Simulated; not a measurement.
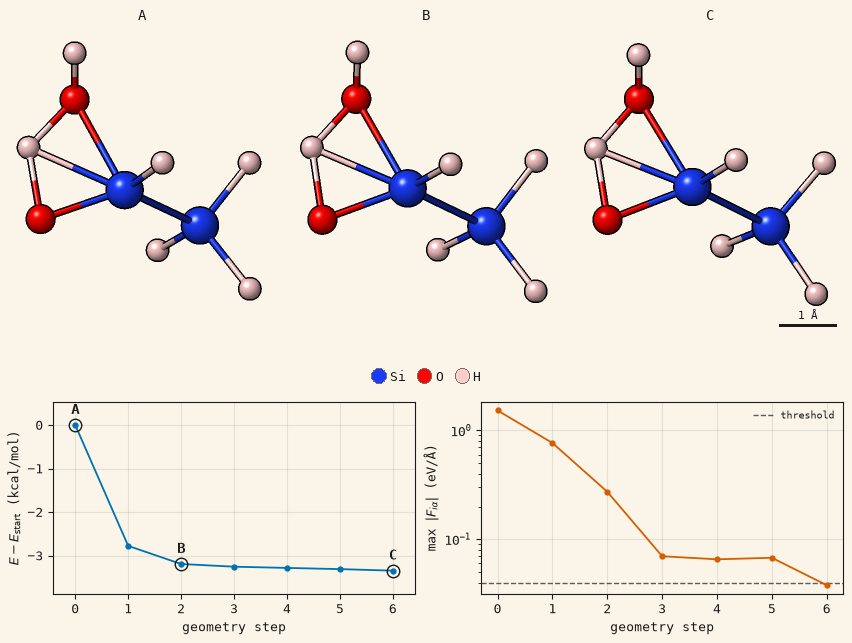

Frames of a constrained relaxation of Si2H6O2, marked on the history of the run. Style: ball-and-stick. Shown from a free direction.

The reaction that was planned forms O2–H4 and breaks Si1–O2, O3–H4 (atoms numbered from 1 in input order).

All numbers below come from RKS PBE0-D4/def2-SVP. Settings: held fixed: the distance between atoms 2 (O) and 4 (H), the distance between atoms 1 (Si) and 2 (O), the distance between atoms 3 (O) and 4 (H), counting from 1; force threshold 0.04 eV/Å; at most 150 steps.

Describe the path.

The atom that moves furthest after the best rigid fit is an H atom (0.13 Å). Largest moves by element: H 0.13 Å, O 0.08 Å, Si 0.06 Å. Among the contacts that change: Si–Si 2.290 → 2.343 Å, O–Si 1.566 → 1.607 Å, H–Si 1.468 → 1.498 Å, H–Si 1.867 → 1.840 Å. Among the angles between lasting bonds that change: Si–O–H 122.8° → 117.0°, Si–Si–H 114.3° → 109.0°, H–Si–Si 117.8° → 113.2°. The energy falls by 3.35 kcal/mol in 6 geometry steps. Largest force component left free by the constraints: 1.5 eV/Å at the start, 0.038 eV/Å at the end. Cost: 4.7 s on 4 threads of Intel Xeon Platinum 8488C, on a shared host. From step 0 to 2: an H atom moves most (0.08 Å), energy −3.19 kcal/mol. From step 2 to 6: an H atom moves most (0.09 Å), energy −0.15 kcal/mol.
